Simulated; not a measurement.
**Si2NH9O: nudged elastic band (part 2 of 2)**

Continued. System: Si2NH9O. Method: RHF/6-31G*. It belongs to a series of runs on one base structure; here: band between the two ends.

Geometry of the input (Å):
```
Si -0.2316  1.0045  0.1444
N  0.0017  0.0157  1.5706
H  -0.8259  -0.2444  2.0722
H  0.6857  0.3370  2.2292
H  1.0862  1.2035  -0.4784
H  -0.8221  2.3314  0.4274
H  -1.1384  0.2761  -0.7581
O  1.3298  -2.5067  0.6521
Si 0.6716  -3.9638  0.9952
H  1.4950  -4.9971  0.3444
H  0.6351  -4.2285  2.4529
H  -0.7210  -4.0755  0.5019
H  0.8966  -1.7128  0.9631
```

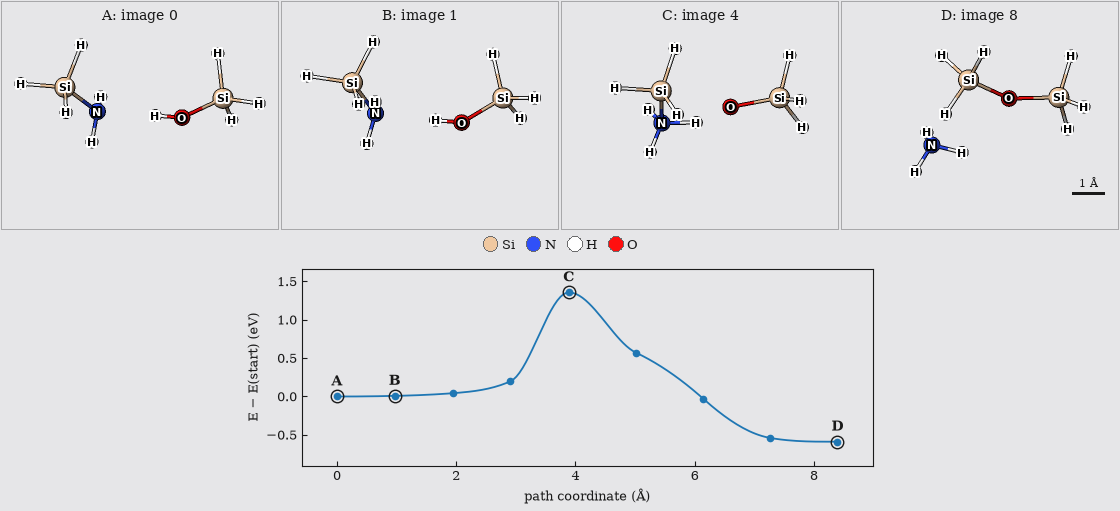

*Images of the last band (counted from 0; ball-and-stick, seen at a tilt) above the energy along the path; the line is a cubic interpolation that uses the forces.*

The highest image is number 4, 1.356 eV above the start and 1.945 eV above the end (the climbing image); the end lies 0.588 eV below the start. The path is 8.39 Å long. The band converged in 21 iterations.

```
Total energy: -19384.69569551 eV, -712.3744273912 hartree
Atom 0 at     0.002177     0.242210     0.100414 Å, force     0.004518    -0.002195    -0.000613 eV/Å
Atom 1 at     0.071262     0.072615     1.952233 Å, force    -0.002934     0.012088     0.002673 eV/Å
Atom 2 at    -0.790478     0.280141     2.426462 Å, force     0.000494     0.001383    -0.000549 eV/Å
Atom 3 at     0.812905     0.588276     2.393618 Å, force    -0.000507    -0.001720     0.000675 eV/Å
Atom 4 at     1.322483     0.063523    -0.489662 Å, force    -0.001209    -0.000725    -0.000215 eV/Å
Atom 5 at    -0.296651     1.695763    -0.011675 Å, force     0.001058     0.001262    -0.000067 eV/Å
Atom 6 at    -1.167287    -0.440336    -0.439489 Å, force    -0.000514     0.000847     0.000064 eV/Å
Atom 7 at     0.486885    -2.004258     0.906541 Å, force    -0.013221     0.009512     0.004291 eV/Å
Atom 8 at     0.563412    -3.579927     0.660938 Å, force     0.000543    -0.003744    -0.001567 eV/Å
Atom 9 at     1.467001    -3.952505    -0.461678 Å, force     0.000928     0.001680    -0.000401 eV/Å
Atom 10 at     1.066080    -4.324803     1.850485 Å, force     0.001485     0.001735     0.000957 eV/Å
Atom 11 at    -0.756347    -4.193652     0.337882 Å, force     0.002842    -0.001377     0.001448 eV/Å
Atom 12 at     0.281359    -1.007647     1.890727 Å, force     0.006517    -0.018746    -0.006697 eV/Å
Dipole moment:    -0.212345     1.206154     0.577121 e Å
this run last wrote the band of iteration 21 to [file]; this run last wrote the band within `neb.f_tol` of iteration 20 to [file]
```

## The last band as extended XYZ (Å, eV, eV/Å)
```
13
Properties=species:S:1:pos:R:3:forces:R:3 image=0 energy=-19386.05206
Si   -0.2316    1.0045    0.1444    0.0041  -0.0080   0.0109
N     0.0017    0.0157    1.5706    0.0026   0.0151  -0.0036
H    -0.8259   -0.2444    2.0722    0.0037  -0.0009  -0.0002
H     0.6857    0.3370    2.2292   -0.0116  -0.0034  -0.0145
H     1.0862    1.2035   -0.4784   -0.0010   0.0013   0.0026
H    -0.8221    2.3314    0.4274    0.0036  -0.0126  -0.0026
H    -1.1384    0.2761   -0.7581   -0.0010   0.0082   0.0061
O     1.3298   -2.5067    0.6521    0.0053   0.0022  -0.0040
Si    0.6716   -3.9638    0.9952   -0.0042  -0.0193   0.0056
H     1.4950   -4.9971    0.3444   -0.0146   0.0229   0.0132
H     0.6351   -4.2285    2.4529   -0.0008   0.0053  -0.0237
H    -0.7210   -4.0755    0.5019    0.0195   0.0029   0.0073
H     0.8966   -1.7128    0.9631   -0.0056  -0.0136   0.0029
13
Properties=species:S:1:pos:R:3:forces:R:3 image=1 energy=-19386.04424
Si   -0.2325    0.8422    0.1152   -0.0021   0.0052  -0.0066
N    -0.0041    0.1146    1.6900    0.0023  -0.0085   0.0067
H    -0.8278   -0.0391    2.2390    0.0002  -0.0050  -0.0030
H     0.6989    0.5241    2.2748    0.0009  -0.0003  -0.0027
H     1.0806    0.8966   -0.5445   -0.0015   0.0073  -0.0007
H    -0.7904    2.2113    0.1626   -0.0031   0.0028   0.0053
H    -1.1693   -0.0111   -0.6341    0.0000   0.0047  -0.0022
O     1.3746   -2.4217    0.9195    0.0062  -0.0002  -0.0027
Si    0.6708   -3.8980    0.9153   -0.0016  -0.0014   0.0018
H     1.4636   -4.7742    0.0380    0.0002  -0.0060   0.0056
H     0.6205   -4.4995    2.2662   -0.0040   0.0030   0.0041
H    -0.7209   -3.8394    0.4130    0.0009   0.0005  -0.0008
H     0.8987   -1.6664    1.2619    0.0016  -0.0019  -0.0049
13
Properties=species:S:1:pos:R:3:forces:R:3 image=2 energy=-19386.00943
Si   -0.1815    0.7046    0.1185   -0.0067   0.0130  -0.0017
N    -0.0623    0.2261    1.7980    0.0001  -0.0053  -0.0002
H    -0.8990    0.2701    2.3463   -0.0046  -0.0110  -0.0066
H     0.6900    0.6269    2.3243   -0.0027  -0.0006  -0.0047
H     1.1517    0.5630   -0.4820   -0.0043   0.0245  -0.0038
H    -0.6375    2.0986   -0.0738   -0.0125   0.0168   0.0083
H    -1.1590   -0.1872   -0.5282   -0.0019   0.0142  -0.0091
O     1.2076   -2.3178    1.0087    0.0266  -0.0097   0.0064
Si    0.6816   -3.8562    0.8340    0.0029  -0.0103   0.0043
H     1.4332   -4.4588   -0.2789   -0.0035  -0.0240   0.0084
H     0.9086   -4.6627    2.0520   -0.0136  -0.0105   0.0074
H    -0.7658   -3.9113    0.5287   -0.0001   0.0072   0.0061
H     0.6953   -1.6560    1.4692    0.0203  -0.0045  -0.0148
13
Properties=species:S:1:pos:R:3:forces:R:3 image=3 energy=-19385.85406
Si   -0.0958    0.5080    0.1568   -0.0327   0.1262   0.0313
N    -0.0241    0.2517    1.8976   -0.0397   0.0790  -0.0207
H    -0.8571    0.4443    2.4177   -0.0249   0.0755  -0.0007
H     0.7575    0.6606    2.3725   -0.0196   0.0223  -0.0001
H     1.2222    0.2389   -0.4308   -0.0322   0.0765   0.0349
H    -0.4608    1.9029   -0.1633   -0.0495   0.1002  -0.0570
H    -1.1444   -0.3658   -0.3965    0.0175   0.0512   0.0172
O     0.8099   -2.1395    0.9516    0.1345  -0.0602   0.0177
Si    0.6341   -3.7428    0.7333    0.0172  -0.0737   0.0246
H     1.4763   -4.1019   -0.4193   -0.0072  -0.0649   0.0111
H     1.0778   -4.4982    1.9221   -0.0132  -0.0826   0.0208
H    -0.7618   -4.1346    0.4403   -0.0111   0.0105   0.0345
H     0.4292   -1.5840    1.6348    0.0609  -0.2600  -0.1139
13
Properties=species:S:1:pos:R:3:forces:R:3 image=5 energy=-19385.48059
Si    0.0845   -0.2153    0.0955    0.0286  -0.1860  -0.0083
N     0.1174    0.0555    2.1378    0.0016  -0.0129   0.0940
H    -0.7711    0.3772    2.4796    0.0052   0.0467   0.0120
H     0.8131    0.7235    2.4181   -0.0054   0.0611   0.0030
H     1.3702   -0.0568   -0.6173    0.0154  -0.0509  -0.0567
H    -0.2386    1.2821    0.1568    0.0186  -0.1725   0.0569
H    -1.1463   -0.5734   -0.6470    0.0040  -0.0602  -0.0842
O     0.3969   -1.8492    0.6664   -0.0420   0.0660  -0.1210
Si    0.4995   -3.4519    0.4982   -0.0166   0.0542  -0.0436
H     1.4359   -3.8646   -0.5690   -0.0018   0.0371  -0.0327
H     0.9883   -4.0686    1.7592   -0.0152   0.1089  -0.0247
H    -0.8136   -4.0744    0.2148   -0.0103   0.0381  -0.0381
H     0.3266   -0.8447    2.5237    0.0181   0.0704   0.2434
13
Properties=species:S:1:pos:R:3:forces:R:3 image=6 energy=-19386.07897
Si    0.0533   -0.3509   -0.2209   -0.0308  -0.0941  -0.2267
N     0.2782    0.1286    2.4235    0.1036   0.0936   0.1682
H    -0.6523    0.4091    2.6676    0.0597   0.0165   0.1188
H     0.9218    0.7961    2.7942    0.0661   0.0577   0.2425
H     1.3883   -0.0562   -0.7726    0.0089   0.0058  -0.1056
H    -0.4657    0.9411    0.2540   -0.1652  -0.2228   0.0594
H    -0.9435   -0.6804   -1.2586    0.1328  -0.0866  -0.4124
O     0.1991   -1.7918    0.5892   -0.1468   0.0192  -0.0095
Si    0.4066   -3.4037    0.4737   -0.0431   0.0400  -0.0118
H     1.3738   -3.7702   -0.5817   -0.0177   0.0783  -0.0098
H     0.9217   -3.9327    1.7542   -0.0280   0.0935   0.0029
H    -0.8736   -4.0753    0.1841   -0.0284  -0.0136  -0.0172
H     0.4551   -0.7743    2.8100    0.0889   0.0125   0.2011
13
Properties=species:S:1:pos:R:3:forces:R:3 image=7 energy=-19386.59215
Si   -0.0168   -0.4293   -0.4243   -0.0101   0.0033  -0.0450
N     0.4809    0.2960    2.6082    0.0363   0.0295   0.0338
H    -0.4773    0.4992    2.8219    0.0250   0.0121   0.0214
H     1.0520    0.8524    3.2143    0.0184   0.0086   0.0616
H     1.3217    0.1312   -0.6663   -0.0078   0.0258   0.0187
H    -0.9063    0.5610    0.1889   -0.0595  -0.0548  -0.0130
H    -0.6120   -0.7843   -1.7330    0.0567  -0.0121  -0.0608
O     0.0857   -1.8114    0.4586   -0.0632  -0.0187  -0.0151
Si    0.3189   -3.4237    0.4494   -0.0100  -0.0046  -0.0124
H     1.3067   -3.8105   -0.5772   -0.0031  -0.0015   0.0006
H     0.8197   -3.8456    1.7706   -0.0093   0.0139   0.0042
H    -0.9475   -4.1277    0.1743    0.0020  -0.0138   0.0015
H     0.6370   -0.6678    2.8314    0.0245   0.0121   0.0046
13
Properties=species:S:1:pos:R:3:forces:R:3 image=8 energy=-19386.64050
Si   -0.0400   -0.4612   -0.5220    0.0004  -0.0169  -0.0033
N     0.4635    0.4177    2.7371   -0.0083  -0.0099   0.0117
H    -0.3371    0.4015    3.3411    0.0266  -0.0029  -0.0161
H     1.1567    0.9976    3.1714   -0.0069  -0.0129  -0.0038
H     1.1159    0.4419   -0.4551    0.0031  -0.0033   0.0107
H    -1.2610    0.1935   -0.0331    0.0016  -0.0051   0.0022
H    -0.2549   -0.8234   -1.9421   -0.0011  -0.0068   0.0081
O     0.2613   -1.8375    0.3232   -0.0013   0.0261  -0.0179
Si    0.2769   -3.4636    0.4193   -0.0040   0.0014   0.0113
H     1.2149   -4.0406   -0.5627   -0.0038   0.0041   0.0046
H     0.7054   -3.8527    1.7757   -0.0014   0.0029  -0.0143
H    -1.0673   -4.0186    0.1672    0.0066   0.0003   0.0003
H     0.8286   -0.5152    2.6967   -0.0113   0.0231   0.0065
```

## Key numbers

- outcome: converged
- highest image above the start: 1.356 eV
- highest image above the end: 1.945 eV
- hardware: 1 thread of Arm Neoverse V1, 24 GiB of memory available, shared host
- wall time: 4.5 min
- peak memory: 0.16 GiB

Whether the highest image is a saddle point, and of what order, was not checked.
